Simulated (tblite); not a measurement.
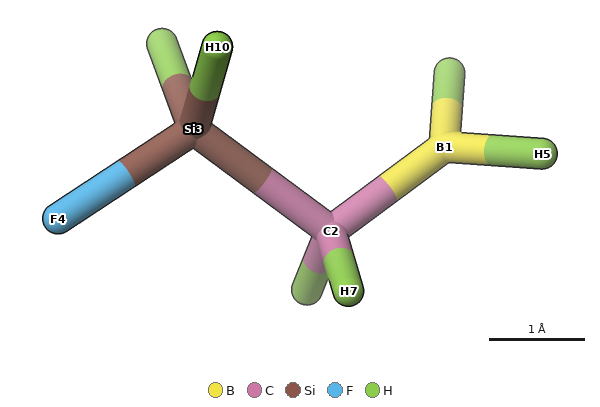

Fig. 1: The input geometry (stick view, seen at a tilt; atoms are numbered from 1 in the order of the input). Bond lengths as drawn: B–C 1.53 Å, B–H 1.19 to 1.24 Å, C–H 1.08 to 1.11 Å, C–Si 1.84 Å, F–Si 1.75 Å and H–Si 1.47 to 1.52 Å.

CH$_{6}$BFSi: polarizability calculation

- system: CH$_{6}$BFSi
- method: IPEA1-xTB, R-SCC, ddPCM solvent (tblite 0.8.0)

The geometry: force field.

**Input (xtb_job.py)**
```python
"""IPEA1-xTB finite-field polarizability"""
import json
import numpy as np
from tblite.interface import Calculator
from tblite.library import ffi
from tblite.interface import symbols_to_numbers

symbols = list(map(str, np.loadtxt("geom.xyz", skiprows=2, usecols=0, dtype=str, ndmin=1)))
numbers = np.array(symbols_to_numbers(symbols))
positions = np.loadtxt("geom.xyz", skiprows=2, usecols=(1, 2, 3), ndmin=2) / 0.5291772

def dipole(field):
    xtb = Calculator("IPEA1-xTB", numbers, positions, charge=0, uhf=0)
    xtb.set("verbosity", 0)
    xtb.set("accuracy", 0.01)
    xtb.add("ddX-solvation", 32.7, "pcm")
    xtb.add("electric-field", ffi.new("double[3]", list(field)))
    return xtb.singlepoint()

F = 0.0005  # field step, atomic units
sp = dipole([0.0, 0.0, 0.0])
alpha = np.array([(dipole(F * v).get('dipole') - dipole(-F * v).get('dipole')) / (2 * F) for v in np.eye(3)])
print(f"E = {sp.get('energy'):.8f} Eh")
print("polarizability tensor (bohr^3)")
for row in alpha:
    print("".join(f"{v:12.4f}" for v in row))
w = np.linalg.eigvalsh((alpha + alpha.T) / 2)
print("principal values", np.round(w, 3), " isotropic %.3f" % w.mean())
out = {k: np.asarray(sp.get(k)).tolist() for k in ("energy", "gradient", "charges", "dipole", "orbital-energies", "orbital-occupations")}
out.update(symbols=symbols, positions=(positions * 0.529177210903).tolist(), alpha=alpha.tolist())
json.dump(out, open("results.json", "w"))
```

**File geom.xyz**
```
10
start geometry
B     -1.422600     0.524700    -0.021200
C     -0.386200    -0.518600    -0.426700
Si     1.236900    -0.047200     0.296200
F      2.492900    -1.197400    -0.115800
H     -2.029900     1.171200    -0.893500
H     -1.739300     0.774600     1.101000
H     -0.262900    -0.564800    -1.526400
H     -0.654100    -1.490200    -0.043500
H      1.159800     0.032100     1.817100
H      1.688500     1.264400    -0.184400
```

Hardware: 1 thread of Arm Neoverse V2, 24 GiB of memory available, shared host.

Run as:
```bash
python xtb_job.py
```

**Output**
```
E = -14.73868905 Eh
polarizability tensor (bohr^3)
     53.9028     -9.0816      1.4134
     -9.0814     39.2122      2.3866
      1.4133      2.3866     35.4698
principal values [32.394 37.95  58.24 ]  isotropic 42.862
```

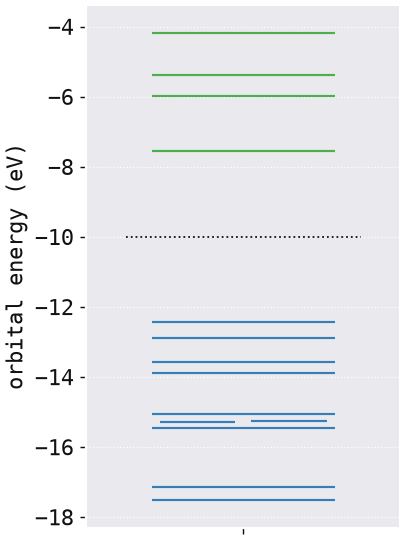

Fig. 2: Orbital energies near the frontier; the dotted line parts filled from empty levels, and levels within 0.02 eV of each other stand side by side. Highest filled −12.45 eV, lowest empty −7.54 eV, 4.91 eV apart.

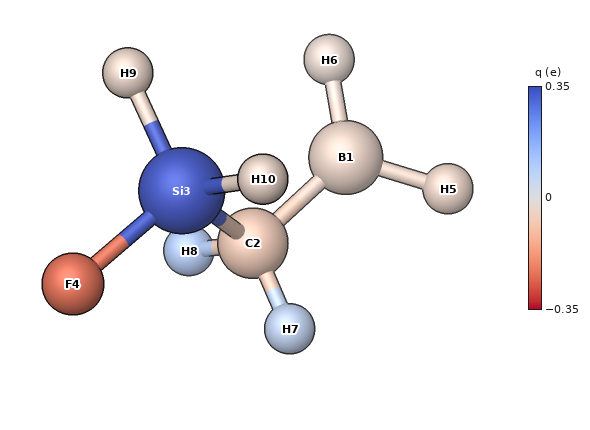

Fig. 3: Mulliken charges, as the colour of each atom (ball-and-stick view, seen at a tilt; atoms are numbered from 1 in the order of the input). By element: B −0.05, C −0.08, Si +0.33, F −0.24 and H −0.05 to +0.11 e.

**Results in brief**

- outcome: converged
- total energy: −14.738689 hartree
- basis functions: 36
- largest force: 3.725 eV/Å
- HOMO: −12.45 eV
- LUMO: −7.54 eV
- dipole moment: 1.46 D
- wall time: 3.3 s
- peak memory: 0.11 GiB
